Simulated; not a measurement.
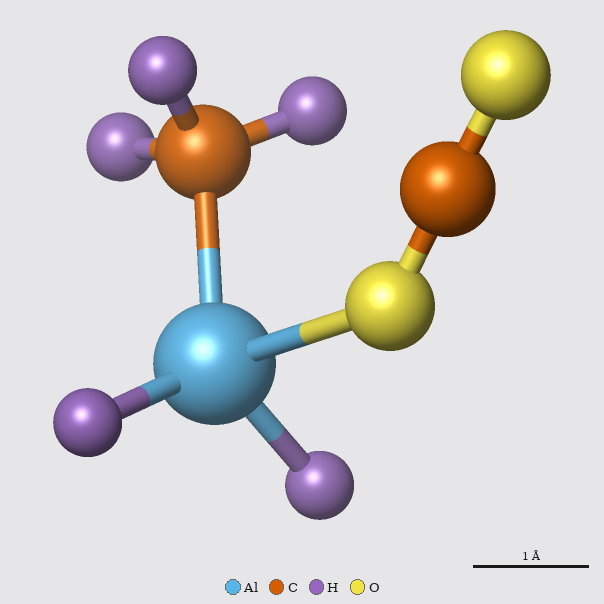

Every bond is drawn as one stick, whatever its order.

What does the picture show?

Formula C₂H₅AlO₂. The point group is Cs. Coordination, clear cases only: 1 C tetrahedral; 1 O bent; 1 C linear.

The parts below concern this one geometry. Atoms keep their numbers from picture to picture. Computed geometry: PBE0-D4/def2-TZVP optimisation.

### Vibrations

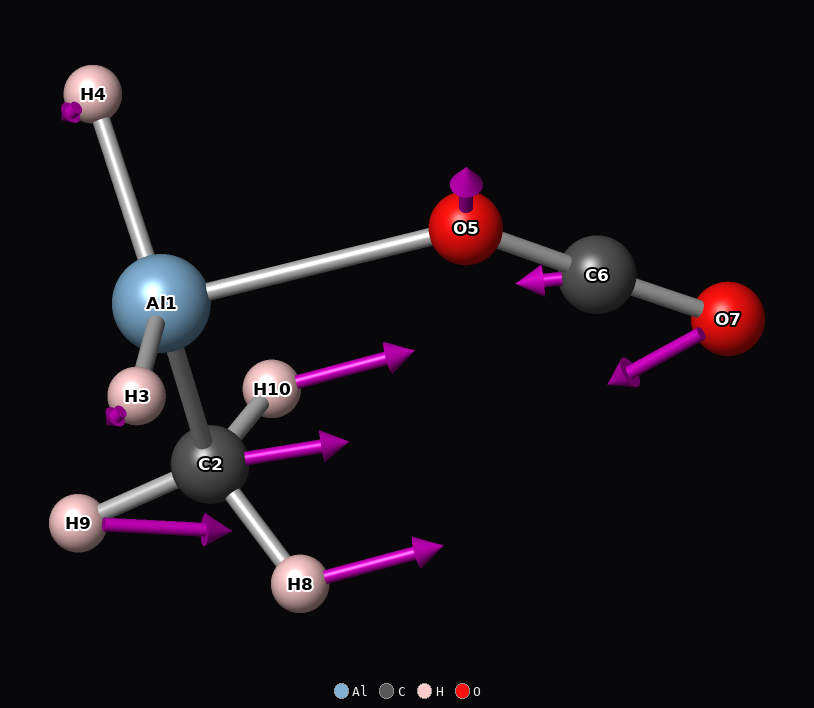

The arrows show one normal mode. Harmonic vibrations computed with RKS PBE0-D4/def2-TZVP at a stationary point of the same level.

At what wavenumber does it lie?

45 cm⁻¹; it is mode 2 of 24 counted from the lowest.

### Dipole moment

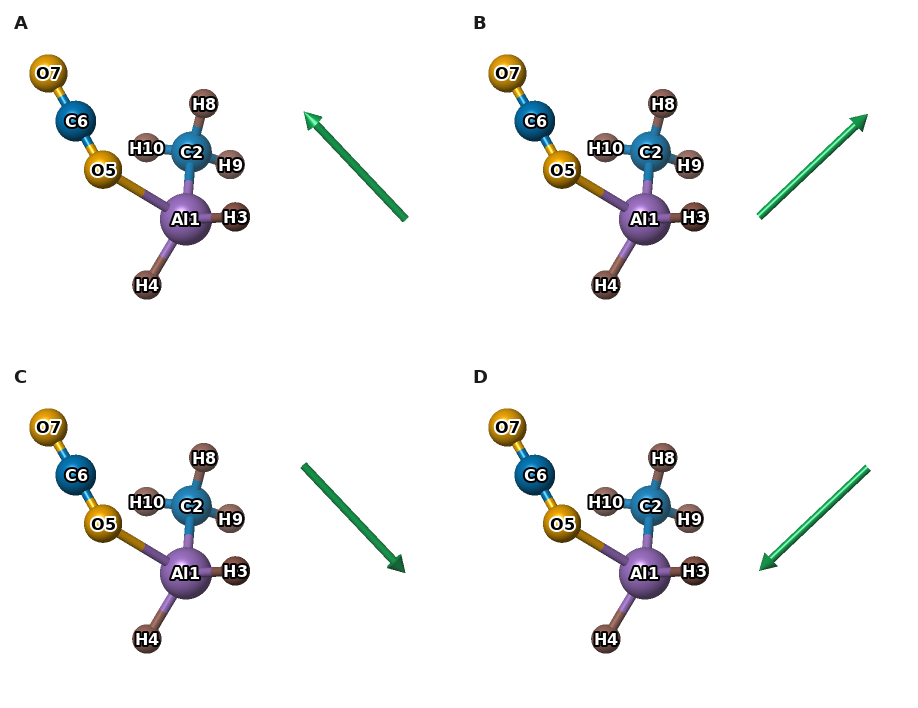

The same molecule four times, each with an arrow. Level of theory: RKS PBE0-D4/def2-TZVP.

Which arrow points along the dipole moment, from the negative to the positive end?

A. The dipole moment is 2.30 D; it points from the side of H3, H4 to the side of O7 (the outermost atoms at the two ends).

### Charges

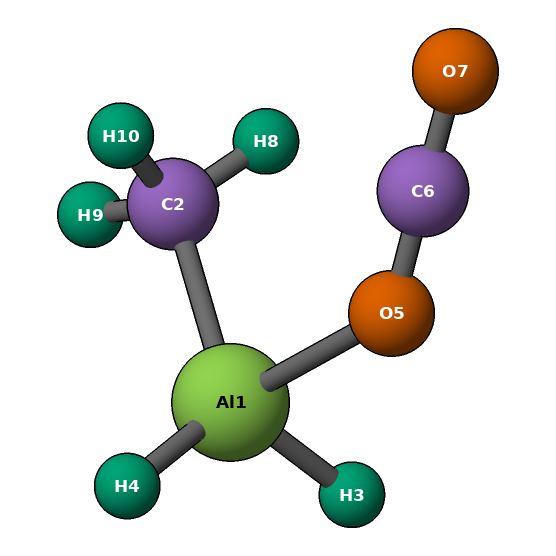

The questions are on Mulliken charges. Level of theory: RKS PBE0-D4/def2-TZVP.

Which atom carries the highest charge (most positive or least negative)?

C6 (0.45 e).

And the lowest?

C2 (−0.65 e).

List the Mulliken charges.

```json
{"atom": "Al1", "value (e)": "0.37"}
{"atom": "C2", "value (e)": "−0.65"}
{"atom": "H3", "value (e)": "−0.13"}
{"atom": "H4", "value (e)": "−0.13"}
{"atom": "O5", "value (e)": "−0.19"}
{"atom": "C6", "value (e)": "0.45"}
{"atom": "O7", "value (e)": "−0.13"}
{"atom": "H8", "value (e)": "0.13"}
{"atom": "H9", "value (e)": "0.14"}
{"atom": "H10", "value (e)": "0.13"}
```

Mulliken values depend strongly on the basis set and can even reverse the polarity of a bond.

Wall times with 10 atoms in the input: PBE0-D4/def2-TZVP, 28 s; PBE0-D4/def2-TZVP vibrational analysis, 93 s. They ran on 4 threads (processor not recorded). Each time covers all that its run computed. The program was a development build.
